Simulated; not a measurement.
A series of calculations on GaH3

Part 1: Relaxation

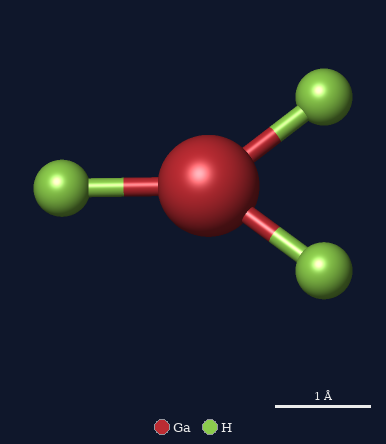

Starting structure of GaH3. A ball-and-stick model, seen at a tilt.

The run was meant to prepare an end point of a later path (reaction) calculation, from a guessed geometry; whether the relaxed structure still is that end point isn't judged here.

Theory: RKS PBE-D4/def2-TZVP.

Input file:
```yaml
crystal:
  periodic: [false, false, false]
  atoms:
    - { symbol: Ga, position_ang: [0.20175, 0.0, 0.116493] }
    - { symbol: H, position_ang: [0.773786, 0.0, 1.560417] }
    - { symbol: H, position_ang: [1.738255, 0.0, -0.10999] }
    - { symbol: H, position_ang: [-1.13519, 0.0, -0.65542] }
basis:
  gaussian: { orbitals: def2-TZVP }
hamiltonian:
  xc: pbe
  dispersion: d4
relax:
  f_tol: 0.03
  max_steps: 50
```

Run as
```bash
dft run input.yaml --threads 1 --pin off --max-ram 2048MiB --backend cpu --events-out ev --progress --plain --runs-dir out
```

### Where does the relaxation end?

After 4 geometry steps the energy has fallen by 83.0 kJ/mol. Largest force component: 1.7 eV/Å at the start, 0.0042 eV/Å at the end. The largest moves after the best rigid fit, 0.45 Å, are those of H2 and H3. Largest moves by element: H 0.45 Å, Ga 0.22 Å. Some distances before and after: Ga1–H4 1.544 → 1.577 Å, Ga1–H2 1.553 → 1.577 Å. Bond angles that change, for instance: H2–Ga1–H3 76.8° → 120.0°, H2–Ga1–H4 141.6° → 120.0°.

Final geometry:

```xyz
4

Ga    0.3944    0.0000    0.2277
H     0.3950    0.0000    1.8046
H     1.7603    0.0000   -0.5601
H    -0.9712    0.0000   -0.5607
```

After the run, drawn alike:

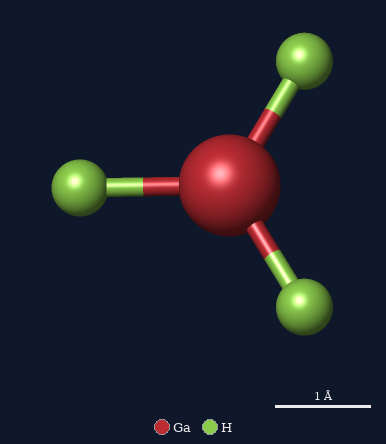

Part 2: Relaxation

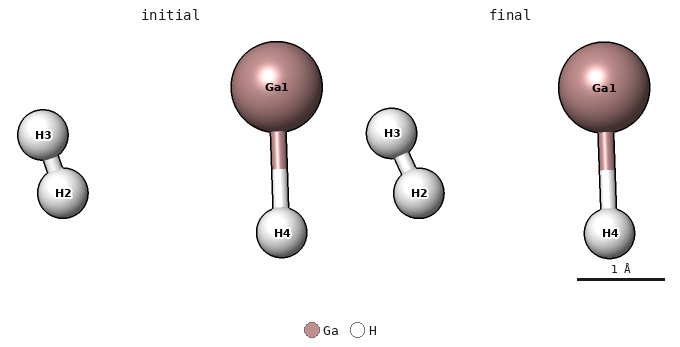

The structure of GaH₃ before (left) and after (right) a relaxation, at one scale.

A ball-and-stick model, seen at a tilt.

The run was meant to prepare an end point of a later path (reaction) calculation, from a guessed geometry; whether the relaxed structure still is that end point isn't judged here.

Computed with RKS PBE-D4/def2-TZVP.

Input file:
```yaml
crystal:
  periodic: [false, false, false]
  atoms:
    - { symbol: Ga, position_ang: [-0.451293, -1.027768, -0.570305] }
    - { symbol: H, position_ang: [1.342513, 0.548137, 0.831541] }
    - { symbol: H, position_ang: [1.67988, -0.075415, 0.920224] }
    - { symbol: H, position_ang: [-0.9925, 0.555046, -0.26996] }
basis:
  gaussian: { orbitals: def2-TZVP }
hamiltonian:
  xc: pbe
  dispersion: d4
relax:
  f_tol: 0.03
  max_steps: 50
output:
  orbitals: {}
```

Run as
```bash
dft run input.yaml --threads 1 --pin off --max-ram 2048MiB --backend cpu --events-out ev --progress --plain --runs-dir out
```

### Summarise the run.

H2 moves most after the best rigid fit: 0.19 Å. By element the largest moves are H 0.19 Å, Ga 0.15 Å. Near-neighbour distances that change, for instance: H2–H3 0.714 → 0.766 Å. Over 5 accepted moves (6 points after the start) the energy falls by 0.048 eV. Largest force component: 1.5 eV/Å at the start, 0.015 eV/Å at the end. The line search rejected the trial step at point 2 of the run, counted from 0.

Limits of the set-up: the start holds two separate molecules, 2.6 Å apart at their closest, whose relative position is a soft coordinate.

Part 3: Path

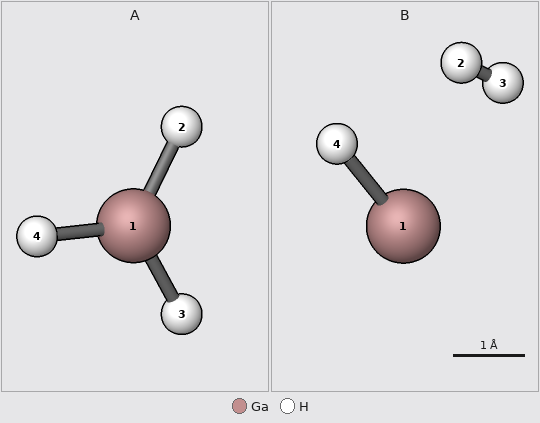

The two relaxed end points of a path for GaH3. Style: ball-and-stick. Shown at a tilt.

Theory: RKS PBE-D4/def2-TZVP.

Settings: 9 movable images; climbing image; force threshold 0.05 eV/Å; iteration limit 60.

Start:
```xyz
4

Ga    0.3944    0.0000    0.2277
H     0.3950    0.0000    1.8046
H     1.7603    0.0000   -0.5601
H    -0.9712    0.0000   -0.5607
```

End:
```xyz
4

Ga    0.0875    0.0083   -1.1689
H     0.9289   -0.0028    1.1605
H     1.6216   -0.0028    0.8340
H    -1.0594   -0.0028    0.0859
```

### What barrier does the band find between them, and by what path?

Forward barrier 2.20 eV, backward barrier 1.49 eV, with image 6 at the top; the reaction energy is +0.71 eV. Breaking: Ga1–H2 (1.58 → 1.83 at the top → 2.48 Å), Ga1–H3 (1.58 → 1.57 at the top → 2.52 Å). Forming: H2–H3 (2.73 → 1.55 at the top → 0.77 Å). The band converged in 11 iterations, with a climbing image at the top. At the top, the vibrational analysis gives one imaginary mode (1028i cm⁻¹), as a transition state must have.

Energies of the converged images:

```tsv
image	path (Å)	E (eV)
0	0.00	0.000
1	0.24	0.093
2	0.48	0.376
3	0.72	0.848
4	0.96	1.454
5	1.20	1.990
6	1.44	2.197
7	1.72	1.900
8	2.00	1.126
9	2.27	0.749
10	2.55	0.711
```

The geometry at the top of the path:

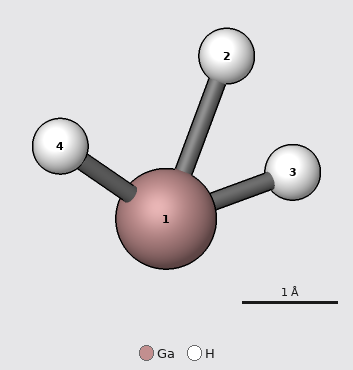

Cost: 89 s on 1 thread of Intel(R) Xeon(R) Platinum 8259CL CPU @ 2.50GHz (Skylake/Cascade Lake), with other jobs on the host, peak memory 0.12 GiB.
